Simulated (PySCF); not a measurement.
## Electronic structure of C₆HCoO₄ (SMILES C#[C][Co](<-[C-]#[O+])(<-[C-]#[O+])(<-[C-]#[O+])<-[C-]#[O+]) in real space

Input file:

```
{"job": {"kind": "uv", "xc": "B3LYP", "basis": "def2-SVPD", "ip": false, "nstates": 15}, "charge": 0, "multiplicity": 1}
Co     0.018032    -0.003369    -0.514255
C      0.023702    -0.019542     1.374498
C      0.017872    -0.033162     2.592783
H      0.015513    -0.044958     3.667390
C      0.011259     0.004357    -2.298014
O      0.006596     0.007653    -3.434276
C      1.809321     0.012346    -0.327252
O      2.930076     0.024717    -0.138150
C     -0.895048     1.534073    -0.306418
O     -1.474119     2.491328    -0.107303
C     -0.885591    -1.547703    -0.323809
O     -1.462153    -2.508478    -0.134237
```

Command:

```sh
OMP_NUM_THREADS=1 python probes_run.py task.json out
```

Geometry: PBE0-D3(BJ)/def2-SVP.

Theory: B3LYP/def2-SVPD, SCF density, gas phase (PySCF 2.14.0).

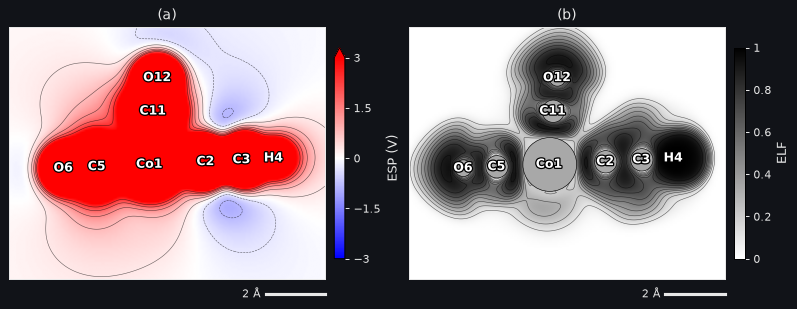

Figure 1. (a) molecular electrostatic potential; (b) electron localisation function on the plane of atoms C2, Co1 and C11. Grey discs cover the atomic cores in the ELF map.

### What do the fields say about this system?

The plane passes through Co, C, H and O nuclei.
C–O (1.14 Å): the ELF peaks at about 0.85 between the atoms (a multiple bond).
C–C (1.22 Å): the ELF peaks at about 0.85 between the atoms; a multiple bond.
C–Co (1.78 Å): the ELF peaks at about 0.90 in the valence shell of C, 0.5 Å from its nucleus, and is about 0.25 at the midpoint.
C–H (1.07 Å): the ELF climbs to about 1 towards the hydrogen, as it does in any bond to H (an ordinary covalent bond to hydrogen).
C–Co (1.89 Å): the ELF peaks at about 0.90 in the valence shell of C, 0.7 Å from its nucleus, and is about 0.40 at the midpoint.
The ELF also peaks beside O6 and O12, away from the bonds: lone-pair regions.
In this plane, outside the dense part of the molecule, the potential is most negative (−1.0 V) near C3.

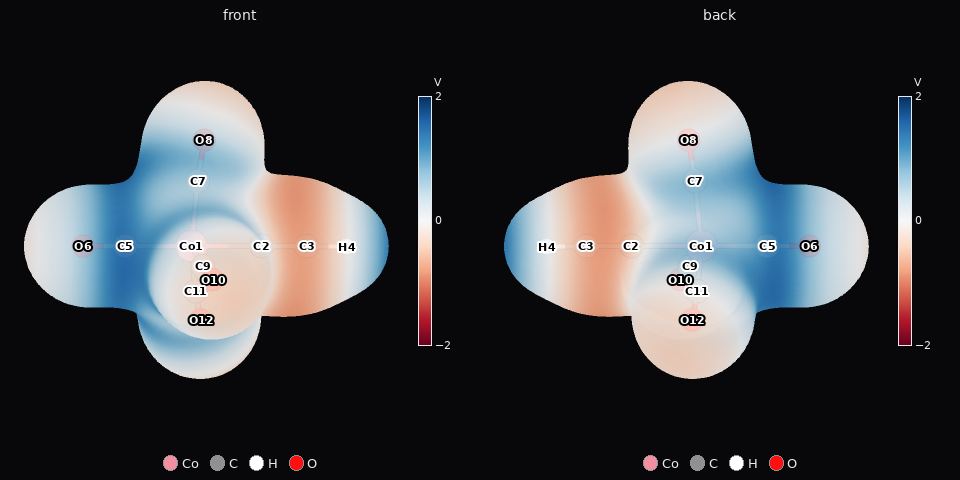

Figure 2. The electrostatic potential painted on the density surface at 0.002 e/bohr³, seen from the front and from behind; the colour scale runs from red (negative) to blue (positive).

### Describe the electrostatic potential map.

The most negative region (about −0.8 V, or −18 kcal/mol for a unit charge) lies over C2 and C3, the most positive (about +1.5 V, or +35 kcal/mol for a unit charge) over C5 and C11.

Timing: the TDDFT B3LYP/def2-SVPD run behind this (12 atoms in its input) took 85 s of wall time on one thread of Intel Xeon 6975P-C, with a peak memory of 1.2 GiB. The host was shared, so the time is rough.
